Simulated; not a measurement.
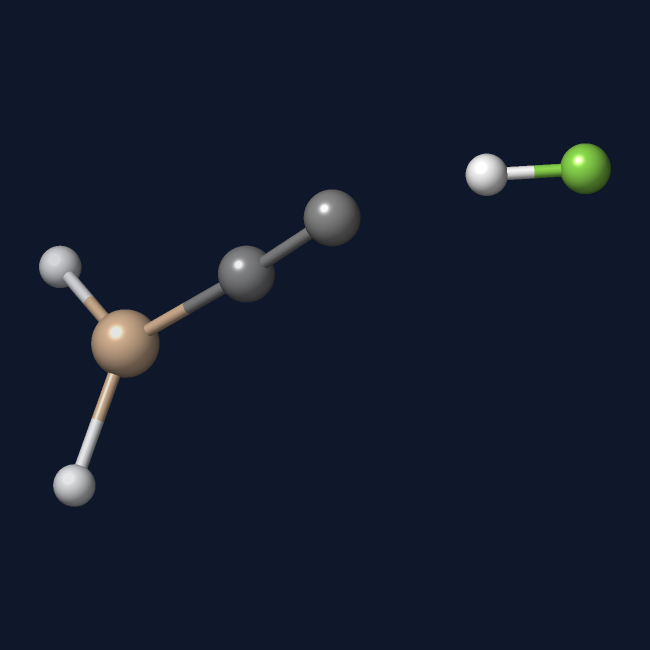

Rendered structure (ball-and-stick style). Every bond is drawn as one stick, whatever its order. Colours: fluorine green, carbon grey, silicon light orange, hydrogen white.

The geometry was computed by an optimisation with PBE-D4/def2-SVP. No frequency run is at hand to confirm it as a minimum.

Give the formula.

Answer. C2H3FSi, 7 atoms: 2 carbon, 3 hydrogen, 1 fluorine and 1 silicon. Judged by distances it falls into 2 fragments: HF, C2H2Si.

Count the bonded pairs by element.

Answer. 2 Si–H, 1 C–C, 1 F–H, 1 C–Si. Sticks follow a distance rule.

Cost: the run behind this (7 atoms in its input) needed 68 s on 2 threads of Arm Neoverse V1. The host was shared, and the program was a development build.
